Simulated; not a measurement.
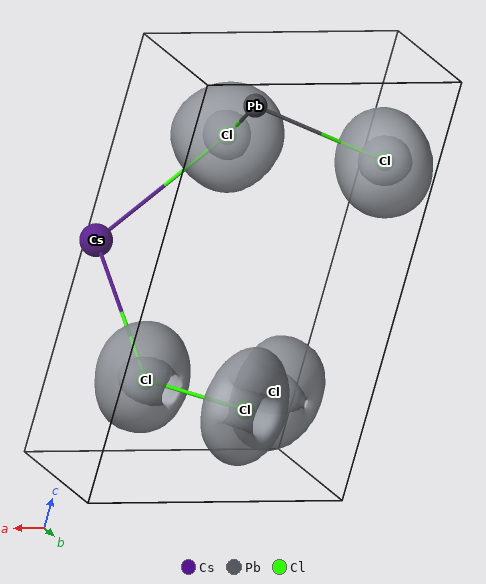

The picture shows: CsPbCl$_{5}$. Isosurface of the ELF at 0.8 (grey), seen at an oblique angle. Only the valence region is drawn (cores and ρ < 0.01 e/Å³ removed). Sticks mark near contacts.

Space group P1; a cell that goes back to a database of computed crystals (as listed there, or changed since), not necessarily the ambient phase; started from the SiSnPd5-123 prototype, which need not be the ambient phase; changed on purpose from its base cell (shaken).

These are results of DFT, PBEsol, plane waves, PAW, not measurements.

Core electrons are frozen (PAW), and the valence fields are smoothed inside the atomic spheres.

Where are the electrons localised?

The surface consists of five regions wrapped around Cl (the valence shell of each), counted in one cell of 7 atoms. Regions shared between cells count once.

Values along some short contacts:
Cl–Cl (2.24 Å): the ELF peaks at about 0.75 in the valence shell of Cl, 0.7 Å from its nucleus, and drops to about 0.55 between the two atoms. Pb–Cl (2.80 Å): the ELF peaks at about 0.85 in the valence shell of Cl, 0.7 Å from its nucleus, and drops to about 0.20 between the two atoms.

Timing: the PBEsol relaxation behind this (7 atoms in its input) took 2.7 min of wall time on 4 threads of Arm Neoverse V1, with a peak memory of 0.59 GiB. The command was `dft run input.yaml --threads 4 --pin off --max-ram 4608MiB --backend cpu --events-out ev --progress --plain --runs-dir out`. The host was shared, so the time is rough. The program was a development build.
